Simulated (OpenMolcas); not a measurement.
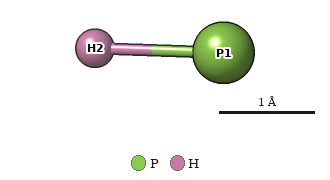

Fig. 1: The input geometry (ball-and-stick view, seen at a tilt; atoms are numbered from 1 in the order of the input).

PH: single-point calculation (part 1 of 2)

System: PH, multiplicity 3, SMILES [PH].
Method: HF/ANO-R0, ROHF, sfX2C (OpenMolcas 26.06).

The geometry comes from this level: PBE0-D4/def2-TZVP.

The input:
```
* HP Hartree-Fock
&gateway
xbas
P.ANO-R0
H.ANO-R0
End of Basis
zmat
P1
H2 1 1.42829
End of ZMAT
finite
rx2c
&seward
&scf
uhf
spin = 3
prorbitals = 0
&rasscf
fileorb = $Project.UnaOrb
spin = 3
nactel = 2 0 0
inactive = 7
ras2 = 2
outorbitals = Canonical
orblisting = Nothing
```

Hardware: 1 thread of Arm Neoverse V1, 24 GiB of memory available, shared host.

Command:
```bash
export MOLCAS_MEM=1860
pymolcas step1.input > step1.log
```

What the program printed:
```
--- Start Module: gateway ---

                                              &GATEWAY

                       available to each process: 1.9 GB of memory, 1 thread

++    Symmetry information:
      ---------------------

                    Character Table for C1

                             E
                    a        1  x, y, xy, Rz, z, xz, Ry, yz, Rx, I
--

++    Basis set information:
      ----------------------

      Basis set label: P.ANO-R...3S2P.

      Electronic valence basis set:
      ------------------
      Associated Effective Charge  15.000000 au
      Associated Actual Charge     15.000000 au
      Nuclear Model: Finite nucleus - Gaussian distribution
        Gaussian exponent, Xi/bohr**(-2):  4.11175E+08

      Shell  nPrim  nBasis  Cartesian Spherical Contaminant
         s      16       3        X
         p      11       2        X

      Basis set label: H.ANO-R...1S.

      Electronic valence basis set:
      ------------------
      Associated Effective Charge   1.000000 au
      Associated Actual Charge      1.000000 au
      Nuclear Model: Finite nucleus - Gaussian distribution
        Gaussian exponent, Xi/bohr**(-2):  2.12482E+09

      Shell  nPrim  nBasis  Cartesian Spherical Contaminant
         s       7       1        X
--

++    Molecular structure info:
      -------------------------

                    ************************************************
                    **** Cartesian Coordinates / bohr, angstrom ****
                    ************************************************

     Center  Label                x              y              z                     x              y              z
        1      P1               0.000000       0.000000       0.000000              0.000000       0.000000       0.000000
        2      H2               0.000000       0.000000       2.699077              0.000000       0.000000       1.428290
--

            Nuclear Potential Energy              5.55745553 au

--- Stop Module: gateway /rc=_RC_ALL_IS_WELL_ ---

--- Start Module: seward ---

                                              &SEWARD

                       available to each process: 1.9 GB of memory, 1 thread

               SEWARD will generate:
                  Multipole Moment integrals up to order  2
                  Kinetic Energy integrals
                  Nuclear Attraction integrals (finite nuclei - Gaussian type)
                  One-Electron Hamiltonian integrals
                  Velocity integrals
                  Relativistic X2C integrals
                  Orbital angular momentum around (  0.0000   0.0000   0.0851 )
                  Velocity quadrupole around (  0.0000   0.0000   0.0851 )
                  Two-Electron Repulsion integrals

                   Integrals are discarded if absolute value <: 1.00E-14
                   Integral cutoff threshold is set to       <: 1.00E-16

            Nuclear Potential Energy              5.55745553 au

      Basis set specifications :
      Symmetry species         a
      Basis functions           10

--- Stop Module: seward /rc=_RC_ALL_IS_WELL_ ---

--- Start Module: scf ---

                                                &SCF

                       available to each process: 1.9 GB of memory, 1 thread

++    Input section:
      --------------

      Header of the integral files:

      Cartesian coordinates in angstrom:
      -----------------------------------------------------
      No.  Label        X            Y            Z
      -----------------------------------------------------
       1   P1         0.00000000   0.00000000   0.00000000
       2   H2         0.00000000   0.00000000   1.42829000
      -----------------------------------------------------
      Nuclear repulsion energy =    5.55745553
--

++    Orbital specifications:
      -----------------------

      Symmetry species               1
                                     a
      Frozen orbitals                0
      Start temperature = 0.500
      End temperature   = 0.010
      Temperature Factor= 0.460
      Deleted orbitals               0
      Total number of orbitals      10
      Number of basis functions     10
--

      Molecular charge                           0.000

++    Optimization specifications:
      ----------------------------

      SCF Algorithm: Conventional USCF
      D(i)-D(i-1) density differences are used
      Number of density matrices in core                 5
      Maximum number of NDDO SCF iterations            400
      Maximum number of HF SCF iterations              400
      Threshold for SCF energy change             1.00E-09
      Threshold for density matrix                1.00E-04
      Threshold for Fock matrix                   1.50E-04
      Threshold for linear dependence             1.00E-09
      Threshold at which DIIS is turned on        1.50E-01
      Maximum depth in the DIIS procedure                5
      Maximum depth in the BFGS Hessian update          30
      Threshold at which QNR/C2DIIS is turned on  7.50E-02
      Threshold for Norm(delta) (QNR/C2DIIS)      1.00E-03
      All orbitals punched on: UHFORB
--

      Input vectors read from INPORB
      Orbital file label: *Guess orbitals

++ Convergence information
                               UHF SCF        iterations: Energy and convergence statistics

Iter     Tot. SCF        One-elec.       Two-elec.     Energy      Max Dij or  Max Fij      DNorm      TNorm      AccCon     Time
         Energy          Energy          Energy        Change      Delta Norm                                                in Sec.
   1  -340.938127061  -482.271055186   135.775472596   0.00E+00    4.35E-02*   1.39E+00*    6.59E+00   5.52E+01   None         0.
   2  -341.366318208  -483.849455518   136.925681780  -4.28E-01*   2.28E-02*   4.98E-02*    1.12E+00   5.55E+01   EDIIS        0.
   3  -341.659788268  -484.297836732   137.080592934  -2.93E-01*   2.26E-02*   1.20E-02*    1.76E+00   5.55E+01   EDIIS        0.
   4  -341.919136210  -484.380868105   136.904276366  -2.59E-01*   3.81E-02*   1.72E-02*    1.78E+00   5.55E+01   EDIIS        0.
   5  -341.975271371  -484.257742643   136.725015743  -5.61E-02*   2.08E-02*   9.36E-03*    2.64E-01   5.55E+01   EDIIS        0.
   6  -341.975584067  -484.246971310   136.713931713  -3.13E-04*   8.81E-03*   3.98E-03*    7.18E-02   5.55E+01   EDIIS        0.

       Fermi aufbau procedure completed!
      nOcc(alpha)=    9
      nOcc(beta) =    7

   7  -341.975642960  -484.243186027   136.710087537  -5.89E-05*   1.87E-03*   3.27E-03*    3.62E-02   5.55E+01   c2DIIS       0.
   8  -341.975663826  -484.239930936   136.706811580  -2.09E-05*   1.79E-03*   3.83E-04*    5.26E-03   5.55E+01   QNRc2DIIS    0.
   9  -341.975664687  -484.239991910   136.706871694  -8.61E-07*   3.97E-03*   2.65E-04*    3.73E-03   5.55E+01   QNRc2DIIS    0.
  10  -341.975665463  -484.239818300   136.706697307  -7.76E-07*   1.78E-04    3.64E-05     8.45E-03   5.55E+01   QNRc2DIIS    0.
  11  -341.975665467  -484.239702694   136.706581697  -3.74E-09*   1.69E-05    5.46E-06     4.43E-04   5.55E+01   QNRc2DIIS    0.
  12  -341.975665467  -484.239722383   136.706601386  -4.56E-11    9.81E-07    1.53E-07     3.87E-05   5.55E+01   QNRc2DIIS    0.

       Convergence after  12 Iterations
--

 *****************************************************************************************************************************
 *                                             SCF/KS-DFT Program, Final results                                             *
 *                                                       Final Results                                                       *
 *****************************************************************************************************************************

::    Total SCF energy                               -341.9756654672
      One-electron energy                            -484.2397223828
      Two-electron energy                             136.7066013861
      Nuclear repulsion energy                          5.5574555295
      Kinetic energy (interpolated)                   347.3697562897
      Virial theorem                                    0.9844716164
      Total spin, S(S+1)                                2.0084929938
      Total spin, S                                     1.0028283314
      Max non-diagonal density matrix element           0.0000008326
      Max non-diagonal Fock matrix element              0.0000001034

      No orbitals printed

++    Static properties:
      ------------------

      LoProp Charges per center

                   P1       H2
      Nuclear     15.0000   1.0000
      Electronic -14.9578  -1.0422

      Total        0.0422  -0.0422
--

      No orbitals printed

++    Molecular charges:
      ------------------

      Mulliken charges per centre
      ---------------------------

                            P1                      H2
                     alpha        beta       alpha        beta
      Total        8.5519      6.4268      0.4481      0.5732
      Total             14.9787                  1.0213

      Charge            0.0213                 -0.0213

      Total electronic charge=   16.000000

      Total            charge=   -0.000000
--

++    Static properties:
      ------------------

      LoProp Charges per center

                   P1       H2
      Nuclear     15.0000   1.0000
      Electronic -14.9578  -1.0422

      Total        0.0422  -0.0422
--

++    Natural Bond Order analysis
      ---------------------------
      Based on LoProp computed density
      -------------------------------------------------------------------------------------
      Atom A       Atom B       Bond Order
        P1           H2             0.764
      -------------------------------------------------------------------------------------
      NBO located      1.527 electrons involved in    1 bonds.
      NBO located      0.994 non-bonded electrons on atom P1
      NBO located      1.000 non-bonded electrons on atom P1
      NBO located      0.999 non-bonded electrons on atom P1
      NBO located      1.000 non-bonded electrons on atom P1
      NBO located      1.000 non-bonded electrons on atom P1
      The remaining    1.662 electrons are to be considered as diffuse
--

++    Molecular orbitals:
      -------------------

      Title: Natural orbitals

      Molecular orbitals for symmetry species 1: a

          Orbital            1         2         3         4         5         6         7         8         9        10
          Energy          -80.1488   -7.5260   -5.3747   -5.3747   -5.3779   -0.5106   -0.7013   -0.1614   -0.1614    0.1805
          Occ. No.          2.0000    2.0000    2.0000    2.0000    2.0000    2.0000    1.9957    1.0000    1.0000    0.0043
```

Cost: the OpenMolcas run behind this (2 atoms in its input) took 2.7 s on one thread of Arm Neoverse V1. The machine was shared with other jobs.
